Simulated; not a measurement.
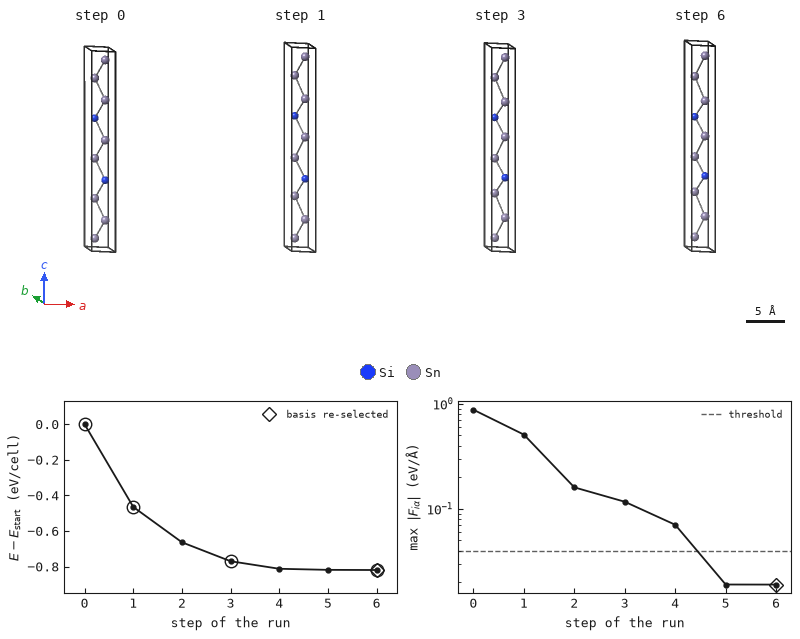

Frames of a relaxation of solid SiSn₄ (a generated structure, set up in P-3m1) (coarse preliminary run), marked on the history of the run. The picture is a ball-and-stick view of the cell of the calculation, seen slightly off an axis.

Theory: DFT PBE, scalar-relativistic, plane waves, PAW.

Input file:
```yaml
crystal:
  lattice:
    - [3.28377166, 0.0, 0.0]
    - [-1.64188583, 2.84382968, 0.0]
    - [0.0, 0.0, 27.30254436]
  atoms:
    - { symbol: Si, position: [0.66666667, 0.33333333, 0.35] }
    - { symbol: Si, position: [0.33333333, 0.66666667, 0.65] }
    - { symbol: Sn, position: [0.66666667, 0.33333333, 0.15] }
    - { symbol: Sn, position: [0.66666667, 0.33333333, 0.55] }
    - { symbol: Sn, position: [0.66666667, 0.33333333, 0.75] }
    - { symbol: Sn, position: [0.66666667, 0.33333333, 0.95] }
    - { symbol: Sn, position: [0.33333333, 0.66666667, 0.05] }
    - { symbol: Sn, position: [0.33333333, 0.66666667, 0.25] }
    - { symbol: Sn, position: [0.33333333, 0.66666667, 0.45] }
    - { symbol: Sn, position: [0.33333333, 0.66666667, 0.85] }
basis:
  ecutwfc: 420
kpoints:
  mp_grid: { grid: [6, 6, 1] }
hamiltonian:
  xc: pbe
scf:
  occupations: { method: gaussian, width: 0.1 }
  lower_state_search: "off"
output:
  forces: true
  stress: true
  eigenvalues: true
relax:
  adjacent_minimum: "off"
  f_tol: 0.04
  max_steps: 70
  cell: { stress_tol: 0.4 }
```

Launched with:
```bash
dft run input.yaml --threads 1 --pin off --max-ram 2560MiB --backend cpu --events-out ev --progress --plain --runs-dir out
```

What happens along the run?

The energy falls by 0.819 eV per cell of the calculation in 5 accepted moves (6 points after the start). The largest force component goes from 0.88 to 0.019 eV/Å. The pressure goes from 1.02 to −0.02 GPa. The SCF was repeated once at an unchanged geometry on a basis and grid sized afresh for the cell, which shifted the energy by 0.9 meV per cell of the calculation at most. The largest moves relative to the cell, 0.70 Å, are those of Sn5 and Sn8. Sn8 goes along +c. By element the largest moves are Sn 0.70 Å, Si 0.30 Å. The volume changes by +1.3 %, with a = b 3.284 → 3.258 Å (−0.8 %), c 27.303 → 28.086 Å (+2.9 %). Among the contacts that change: Sn6–Sn7 3.324 → 3.636 Å, Si1–Sn9 3.324 → 3.035 Å, Sn3–Sn7 3.324 → 3.607 Å, Sn4–Sn9 3.324 → 3.589 Å. The space group stays P-3m1 (No. 164). Energy changes below include the shifts from bases selected anew. From step 0 to 1: Sn atoms move most (0.20 Å), volume +1.9 %, energy −0.465 eV per cell of the calculation. From step 1 to 3: Sn atoms move most (0.40 Å), volume −1.2 %, energy −0.305 eV per cell of the calculation. From step 3 to 6: Sn atoms move most (0.14 Å), volume +0.6 %, energy −49.3 meV per cell of the calculation.

The PBE cell relaxation behind this (10 atoms in its input) took 55 s on one thread of Intel Xeon Platinum 8488C (Sapphire Rapids), with a peak memory of 0.61 GiB. The host was shared, and the program was a development build.
